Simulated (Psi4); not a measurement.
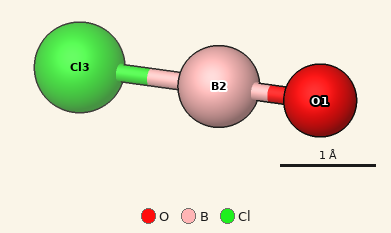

**Figure 1.** The input geometry (ball-and-stick view, seen at a tilt; atoms are numbered from 1 in the order of the input). Bond lengths as drawn: B–Cl 1.64 Å and B–O 1.19 Å.

BClO: property calculation

BClO (boron chloride oxide), computed with HF/def2-SVP, RHF (Psi4 1.11).

The geometry comes from this level: GFN2-xTB.

Input file (calc.dat)
```
memory 1600 MB

molecule m {
  0 1
  O      1.019560     0.606200     0.626990
  B      0.113080     0.066620     0.069470
  Cl    -1.132640    -0.672810    -0.696460
  symmetry c1
}

set {
  basis def2-SVP
  puream true
  scf_type pk
  d_convergence 1e-10
  e_convergence 1e-10
}

E, wfn = energy('hf', return_wfn=True)
oeprop(wfn, 'DIPOLE', 'QUADRUPOLE', 'MULLIKEN_CHARGES', 'LOWDIN_CHARGES')
print_variables()
```

Hardware: 1 thread of Intel Xeon (Sapphire Rapids), 64 GiB of memory available, shared host.

Command:
```bash
psi4 -i calc.dat -o calc.out -n 1
```

The program's output
```
Psi4 1.11 release

   => Loading Basis Set <=

    Name: DEF2-SVP
    Role: ORBITAL
    Keyword: BASIS

         ---------------------------------------------------------
                                   SCF
                              RHF Reference
                        1 Threads,   1525 MiB Core
         ---------------------------------------------------------

  ==> Geometry <==

    Molecular point group: c1
    Full point group: Cs

    Geometry (in Angstrom), charge = 0, multiplicity = 1:

       Center              X                  Y                   Z               Mass
    ------------   -----------------  -----------------  -----------------  -----------------
         O            1.612643100600     0.821565702076     0.000000000000    15.994914619570
         B            0.549785929334     0.279333509479     0.000000000000    11.009305360000
         CL          -0.910720468132    -0.463731003979    -0.000000000000    34.968852682000

  Running in c1 symmetry.

  Rotational constants: A = 3378878.71760  B =      0.18106  C =      0.18106 [cm^-1]
  Rotational constants: A = 101296235603.32954  B =   5428.17112  C =   5428.17083 [MHz]
  Nuclear repulsion =   70.603102143163071

  Charge       = 0
  Multiplicity = 1
  Electrons    = 30
  Nalpha       = 15
  Nbeta        = 15

  ==> Algorithm <==

  SCF Algorithm Type is PK.
  DIIS enabled.
  MOM disabled.
  Fractional occupation disabled.
  Guess Type is SAD.
  Energy threshold   = 1.00e-10
  Density threshold  = 1.00e-10
  Integral threshold = 1.00e-12

  ==> Primary Basis <==

  Basis Set: DEF2-SVP
    Blend: DEF2-SVP
    Number of shells: 20
    Number of basis functions: 46
    Number of Cartesian functions: 49
    Spherical Harmonics?: true
    Max angular momentum: 2

  ==> Integral Setup <==

  Using in-core PK algorithm.
   Calculation information:
      Number of atoms:                   3
      Number of AO shells:              20
      Number of primitives:             42
      Number of atomic orbitals:        49
      Number of basis functions:        46

      Integral cutoff                 1.00e-12
      Number of threads:                 1

  Performing in-core PK
  Using 1169642 doubles for integral storage.
  We computed 20863 shell quartets total.
  Whereas there are 22155 unique shell quartets.

  ==> DiskJK: Disk-Based J/K Matrices <==

    J tasked:                  Yes
    K tasked:                  Yes
    wK tasked:                  No
    Memory [MiB]:             1144
    Schwarz Cutoff:          1E-12

  Minimum eigenvalue in the overlap matrix is 1.6487179115E-02.
  Reciprocal condition number of the overlap matrix is 4.7239586037E-03.
    Using symmetric orthogonalization.

  ==> Pre-Iterations <==

  SCF Guess: Superposition of Atomic Densities via on-the-fly atomic UHF (no occupation information).

   -------------------------
    Irrep   Nso     Nmo
   -------------------------
     A         46      46
   -------------------------
    Total      46      46
   -------------------------

  ==> Iterations <==

                        Total Energy        Delta E     RMS |[F,P]|

   @RHF iter SAD:  -558.22620208016451   -5.58226e+02   0.00000e+00
   @RHF iter   1:  -558.77865945072631   -5.52457e-01   1.16696e-02 DIIS/ADIIS
   @RHF iter   2:  -558.81243028310462   -3.37708e-02   1.06975e-02 DIIS/ADIIS
   @RHF iter   3:  -558.90325517127837   -9.08249e-02   4.73162e-04 DIIS/ADIIS
   @RHF iter   4:  -558.90382136948733   -5.66198e-04   1.45494e-04 DIIS/ADIIS
   @RHF iter   5:  -558.90387627612188   -5.49066e-05   4.24279e-05 DIIS
   @RHF iter   6:  -558.90388135821138   -5.08209e-06   9.99476e-06 DIIS
   @RHF iter   7:  -558.90388155769438   -1.99483e-07   2.39386e-06 DIIS
   @RHF iter   8:  -558.90388156784968   -1.01553e-08   5.86683e-07 DIIS
   @RHF iter   9:  -558.90388156855272   -7.03039e-10   1.04519e-07 DIIS
   @RHF iter  10:  -558.90388156858626   -3.35376e-11   2.04437e-08 DIIS
   @RHF iter  11:  -558.90388156858739   -1.13687e-12   4.19902e-09 DIIS
   @RHF iter  12:  -558.90388156858705    3.41061e-13   9.69979e-10 DIIS
   @RHF iter  13:  -558.90388156858694    1.13687e-13   1.30200e-10 DIIS
   @RHF iter  14:  -558.90388156858694    0.00000e+00   1.84797e-11 DIIS
  Energy and wave function converged.

  ==> Post-Iterations <==

    Orbital Energies [Eh]
    ---------------------

    Doubly Occupied:

       1A   -104.861890     2A    -20.551397     3A    -10.627415
       4A     -8.102362     5A     -8.099131     6A     -8.099131
       7A     -7.696447     8A     -1.314562     9A     -1.187889
      10A     -0.680389    11A     -0.623465    12A     -0.574564
      13A     -0.574564    14A     -0.495791    15A     -0.495791

    Virtual:

      16A      0.148832    17A      0.178824    18A      0.178825
      19A      0.312453    20A      0.380653    21A      0.437967
      22A      0.437967    23A      0.801422    24A      0.822780
      25A      0.901186    26A      0.901187    27A      0.938664
      28A      0.938664    29A      1.131118    30A      1.131118
      31A      1.137416    32A      1.246167    33A      1.246167
      34A      1.295852    35A      1.344238    36A      1.344240
      37A      1.571254    38A      1.681632    39A      1.681638
      40A      1.693881    41A      2.649232    42A      3.042919
      43A      3.042919    44A      3.514972    45A      3.514972
      46A      3.982202

    Final Occupation by Irrep:
              A
    DOCC [    15 ]
    NA   [    15 ]
    NB   [    15 ]

  @RHF Final Energy:  -558.90388156858694

   => Energetics <=

    Nuclear Repulsion Energy =             70.6031021431630705
    One-Electron Energy =                -911.0443884319631707
    Two-Electron Energy =                 281.5374047202131464
    Total Energy =                       -558.9038815685869395

Computation Completed

Properties will be evaluated at   0.000000,   0.000000,   0.000000 [a0]

Properties computed using the SCF density matrix

 Multipole Moments:

 ------------------------------------------------------------------------------------
     Multipole            Electronic (a.u.)      Nuclear  (a.u.)        Total (a.u.)
 ------------------------------------------------------------------------------------

 L = 1.  Multiply by 2.5417464519 to convert [e a0] to [Debye]
 Dipole X            :         -1.3611963            0.3171461           -1.0440502
 Dipole Y            :         -0.6949948            0.1620744           -0.5329204
 Dipole Z            :         -0.0000000            0.0000000           -0.0000000
 Magnitude           :                                                    1.1721967

 ------------------------------------------------------------------------------------

	total time  =          1 seconds =       0.02 minutes

Properties will be evaluated at   0.000000,   0.000000,   0.000000 [a0]
OEProp: No title given, name of density matrix used for the following properties is 'SCF density'

 Multipole Moments:

 ------------------------------------------------------------------------------------
     Multipole            Electronic (a.u.)      Nuclear  (a.u.)        Total (a.u.)
 ------------------------------------------------------------------------------------

 L = 1.  Multiply by 2.5417464519 to convert [e a0] to [Debye]
 Dipole X            :         -1.3611963            0.3171461           -1.0440502
 Dipole Y            :         -0.6949948            0.1620744           -0.5329204
 Dipole Z            :         -0.0000000            0.0000000           -0.0000000
 Magnitude           :                                                    1.1721967

 L = 2.  Multiply by 1.3450342976 to convert [e a0^2] to [Debye ang]
 Quadrupole XX       :       -150.5310721          130.0448435          -20.4862286
 Quadrupole XY       :        -68.3523608           66.2311275           -2.1212333
 Quadrupole XZ       :         -0.0000000            0.0000000            0.0000000
 Quadrupole YY       :        -51.1381872           33.7311614          -17.4070258
 Quadrupole YZ       :         -0.0000000            0.0000000            0.0000000
 Quadrupole ZZ       :        -16.3255610            0.0000000          -16.3255610
 Traceless XX        :        -77.8661320           75.4528419           -2.4132901
 Traceless YY        :         21.5267529          -20.8608402            0.6659127
 Traceless ZZ        :         56.3393791          -54.5920017            1.7473774

 ------------------------------------------------------------------------------------
  Mulliken Charges: (a.u.)
   Center  Symbol    Alpha    Beta     Spin     Total
       1     O     4.10740  4.10740  0.00000 -0.21479
       2     B     2.37612  2.37612  0.00000  0.24777
       3    CL     8.51649  8.51649  0.00000 -0.03297

   Total alpha = 15.00000, Total beta = 15.00000, Total charge = -0.00000

  Lowdin Charges: (a.u.)
   Center  Symbol    Alpha    Beta     Spin     Total
       1     O     4.05626  4.05626  0.00000 -0.11252
       2     B     2.59690  2.59690  0.00000 -0.19379
       3    CL     8.34684  8.34684  0.00000  0.30631

  Total alpha = 15.00000, Total beta = 15.00000, Total charge = -0.00000

  Variable Map:
  ----------------------------------------------------------------------------
  "CURRENT ENERGY"           =>    -558.903881568587
  "CURRENT REFERENCE ENERGY" =>    -558.903881568587
  "DD SOLVATION ENERGY"      =>       0.000000000000
  "HF KINETIC ENERGY"        =>     558.737563701235
  "HF POTENTIAL ENERGY"      =>   -1117.641445269822
  "HF TOTAL ENERGY"          =>    -558.903881568587
  "HF VIRIAL RATIO"          =>       2.000297667238
  "NUCLEAR REPULSION ENERGY" =>      70.603102143163
  "ONE-ELECTRON ENERGY"      =>    -911.044388431963
  "PCM POLARIZATION ENERGY"  =>       0.000000000000
  "PE ENERGY"                =>       0.000000000000
  "SCF ITERATION ENERGY"     =>    -558.903881568587
  "SCF ITERATIONS"           =>      14.000000000000
  "SCF TOTAL ENERGY"         =>    -558.903881568587
  "TWO-ELECTRON ENERGY"      =>     281.537404720213

  Array Variable Map:
  ----------------------------------------------------------------------------
  "CURRENT DIPOLE"           =>      -1.044050232832 ... -0.000000000000 1 by 3
  "DIPOLE"                   =>      -1.044050232832 ... -0.000000000000 1 by 3
  "QUADRUPOLE"               =>     -20.486228594979 ... -16.325561045210 1 by 6
  "SCF DIPOLE"               =>      -1.044050232832 ... -0.000000000000 1 by 3
  "SCF TOTAL ENERGIES"       =>    -558.226202080165 ... -558.903881568587 1 by 15

    Psi4 run time: 0:00:00.91
```

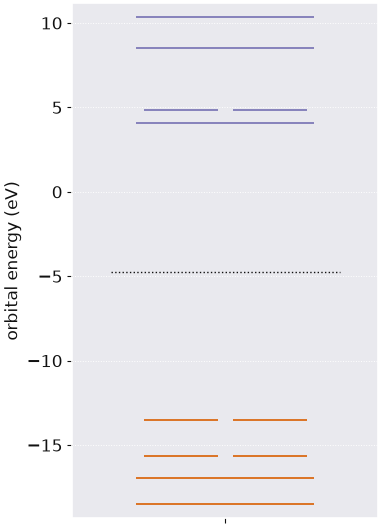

**Figure 2.** Orbital energies near the frontier; the dotted line parts filled from empty levels, and levels within 0.02 eV of each other stand side by side. Highest filled −13.49 eV, lowest empty 4.05 eV, 17.54 eV apart.

Key numbers

```csv
quantity,value
outcome,converged
total energy,−558.903882 hartree
basis functions,46
HOMO,−13.49 eV
LUMO,4.05 eV
dipole moment,2.98 D
wall time,2.2 s
peak memory,0.19 GiB
```
